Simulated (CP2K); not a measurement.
# CH2BClO2 (SMILES OB1OC1Cl) at PM6

What is the energy change on altering one bond length of CH2BClO2 at PM6? 

The results are computed with CP2K 2026.2.

2 further runs of the same task are left out: 2 set aside as unsound or not needed.

### Step 1. The system as given

The species is CH2BClO2 (7 atoms), meant as a singlet with charge 0. SMILES: `OB1OC1Cl`. The shape is that of a PBE0-D4/def2-TZVP optimisation. This is one conformer, not always the lowest.

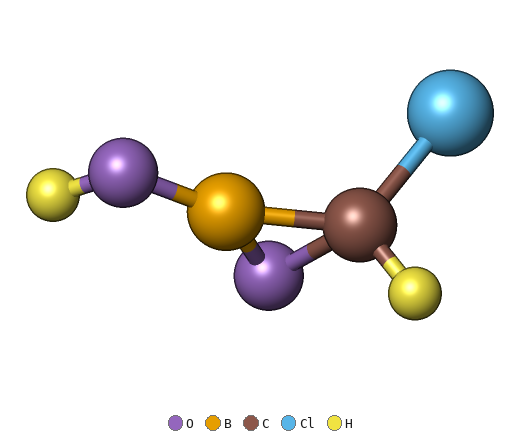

The structure, seen from a chosen angle (oxygen purple, boron amber, carbon brown, chlorine blue, hydrogen yellow).

### Step 2. The energy at PM6

qs.inp

```
&GLOBAL
   PROJECT_NAME qs
   RUN_TYPE ENERGY
   PRINT_LEVEL MEDIUM
&END GLOBAL

&FORCE_EVAL
   METHOD Quickstep
   &DFT
      CHARGE 0
      MULTIPLICITY 1
      # Quickstep
      &QS
         METHOD PM6
         EPS_DEFAULT 1.0E-10
         &SE
            &COULOMB
               CUTOFF [angstrom] 50
               RC_RANGE [angstrom] 0
            &END COULOMB
            &EXCHANGE
               CUTOFF [angstrom] 50
               RC_RANGE [angstrom] 0
            &END EXCHANGE
         &END SE
      &END QS
      &POISSON
         PERIODIC NONE
         POISSON_SOLVER ANALYTIC
      &END POISSON
      &SCF
         SCF_GUESS ATOMIC
         EPS_SCF 1.0E-06
         MAX_SCF 150
         ADDED_MOS 2
         &DIAGONALIZATION
            ALGORITHM STANDARD
         &END DIAGONALIZATION
         &MIXING
            METHOD DIRECT_P_MIXING
            ALPHA 0.4
         &END MIXING
      &END SCF
      # extra output
      &PRINT
         &MOMENTS
            PERIODIC F
            REFERENCE COM
            MAX_MOMENT 1
         &END MOMENTS
         &MO ON
            ENERGIES T
            OCCUPATION_NUMBERS T
            NDIGITS 6
            &EACH
               QS_SCF 0
            &END EACH
            ADD_LAST NUMERIC
         &END MO
         &HIRSHFELD OFF
         &END HIRSHFELD
      &END PRINT
   &END DFT
   # structure
   &SUBSYS
      # box in angstrom
      &CELL
         ABC [angstrom] 19.7 18.3 19.3
         PERIODIC NONE
      &END CELL
      &COORD
         O      8.761350     8.984400    11.245300
         B      9.539350     8.790400    10.180500
         O      9.666750     7.987000     9.107900
         C     10.663550     9.077700     9.227900
         Cl    10.546150    10.313000     7.993100
         H      8.019450     8.374000    11.306900
         H     11.680550     8.709700     9.294500
      &END COORD
   &END SUBSYS
&END FORCE_EVAL
```

On the command line:

```bash
$ OMP_NUM_THREADS=1 cp2k.psmp -i qs.inp > qs.out 2>&1
```

Log:

```text
CP2K| version string:                                       CP2K version 2026.2
[...]
 GLOBAL| Method name                                                        CP2K
[...]
 GLOBAL| Run type                                                         ENERGY
[...]
                             - Atoms:                                          7
[...]
                             - Spherical basis functions:                     27
[...]
 Number of electrons:                                                         28
[...]
     1 P_Mix/Diag. 0.40E+00    0.0     0.69063588       -32.9759275668 -3.30E+01
[...]
    17 DIIS/Diag.  0.17E-06    0.0     0.00000060       -38.3274075813 -1.12E-11
  *** SCF run converged in    17 steps ***
  Core-core repulsion energy [eV]:                           1793.64643567092298
  Core Hamiltonian energy [eV]:                             -1719.07615718060447
  Two-electron integral energy [eV]:                        -2235.02415682183482
  Electronic energy [eV]:                                   -2836.58823559152142
  Total energy [eV]:                                        -1042.94179992059867
  Atomic reference energy [eV]:                              1038.63227466736930
  Heat of formation [kcal/mol]:                               -99.38002110873322
[...]
 SE_DIPOLE| Moment [Debye]          0.68944827       1.06930337      -1.93381358
 SE_DIPOLE| Derivative [a.u.]       0.00000000       0.00000000       0.00000000
 ENERGY| Total FORCE_EVAL ( QS ) energy [hartree]            -38.327407581269078
[...]
```

It took 0.47 s on 1 thread of Arm Neoverse N1, shared host; peak memory 0.14 GiB.

### Step 3. The distorted shape at the same level

molecule.inp

```
&FORCE_EVAL
   METHOD QUICKSTEP
   &DFT
      &QS
         METHOD PM6
         EPS_DEFAULT 1.0E-10
         &SE
            &COULOMB
               CUTOFF [angstrom] 50
               RC_RANGE [angstrom] 0
            &END COULOMB
            &EXCHANGE
               CUTOFF [angstrom] 50
               RC_RANGE [angstrom] 0
            &END EXCHANGE
         &END SE
      &END QS
      &POISSON
         PERIODIC NONE
         POISSON_SOLVER ANALYTIC
      &END POISSON
      &SCF
         SCF_GUESS ATOMIC
         EPS_SCF 1.0E-06
         MAX_SCF 150
         ADDED_MOS 2
         &DIAGONALIZATION
            ALGORITHM STANDARD
         &END DIAGONALIZATION
         &MIXING
            METHOD DIRECT_P_MIXING
            ALPHA 0.4
         &END MIXING
      &END SCF
      &PRINT
         &MOMENTS
            PERIODIC F
            REFERENCE COM
            MAX_MOMENT 1
         &END MOMENTS
         &MO ON
            ENERGIES T
            OCCUPATION_NUMBERS T
            NDIGITS 6
            &EACH
               QS_SCF 0
            &END EACH
            ADD_LAST NUMERIC
         &END MO
         &HIRSHFELD OFF
         &END HIRSHFELD
      &END PRINT
   &END DFT
   &SUBSYS
      &CELL
         ABC 20.1 18.3 19.4
         PERIODIC NONE
      &END CELL
      &COORD
         O      9.183910     8.984400    11.276821
         B      9.961910     8.790400    10.212021
         O     10.089310     7.987000     9.139421
         C     11.086110     9.077700     9.259421
         Cl    10.968710    10.313000     8.024621
         H      7.996890     8.007776    11.375379
         H     12.103110     8.709700     9.326021
      &END COORD
   &END SUBSYS
&END FORCE_EVAL

&GLOBAL
   PROJECT_NAME molecule
   RUN_TYPE ENERGY
   PRINT_LEVEL MEDIUM
&END GLOBAL
```

On the command line:

```bash
$ OMP_NUM_THREADS=1 cp2k.psmp -i molecule.inp > molecule.out 2>&1
```

Log:

```text
CP2K| version string:                                       CP2K version 2026.2
[...]
 GLOBAL| Method name                                                        CP2K
[...]
 GLOBAL| Run type                                                         ENERGY
[...]
                             - Atoms:                                          7
[...]
                             - Spherical basis functions:                     27
[...]
 Number of electrons:                                                         28
[...]
     1 P_Mix/Diag. 0.40E+00    0.0     0.82975861       -33.2077057557 -3.32E+01
[...]
    18 DIIS/Diag.  0.13E-06    0.0     0.00000020       -38.2394614930 -9.52E-13
  *** SCF run converged in    18 steps ***
  Core-core repulsion energy [eV]:                           1765.62159129181100
  Core Hamiltonian energy [eV]:                             -1717.60196360673103
  Two-electron integral energy [eV]:                        -2177.13658567837138
  Electronic energy [eV]:                                   -2806.17025644591695
  Total energy [eV]:                                        -1040.54866515410572
  Atomic reference energy [eV]:                              1038.63227466736930
  Heat of formation [kcal/mol]:                               -44.19301798538508
[...]
 SE_DIPOLE| Moment [Debye]          2.34355225       2.16216125      -2.52760512
 SE_DIPOLE| Derivative [a.u.]       0.00000000       0.00000000       0.00000000
 ENERGY| Total FORCE_EVAL ( QS ) energy [hartree]            -38.239461493002921
[...]
```

Wall time 0.49 s (1 thread of Arm Neoverse N1, shared host); peak memory 0.14 GiB.

### Step 4. Outcome

Level: PM6.

| quantity | value |
| --- | --- |
| first shape: total energy | -38.32741 Eh |
| first shape: dipole moment | 2.31 D |
| first shape: HOMO energy | -10.36 eV |
| first shape: LUMO energy | 0.20 eV |
| first shape: HOMO–LUMO gap | 10.56 eV |
| first shape: heat of formation | -99.4 kcal/mol |
| distorted shape: total energy | -38.23946 Eh |
| distorted shape: dipole moment | 4.07 D |
| distorted shape: HOMO energy | -9.98 eV |
| distorted shape: LUMO energy | -1.10 eV |
| distorted shape: HOMO–LUMO gap | 8.89 eV |
| distorted shape: heat of formation | -44.2 kcal/mol |
| energy change with the O1–H6 bond stretched from 0.963 to 1.540 Å | 2.393 eV |

In words: With the O1–H6 bond stretched from 0.963 to 1.540 Å the energy rises by 2.39 eV (55 kcal/mol). The first shape isn't relaxed at this level, so the change isn't measured from a minimum.
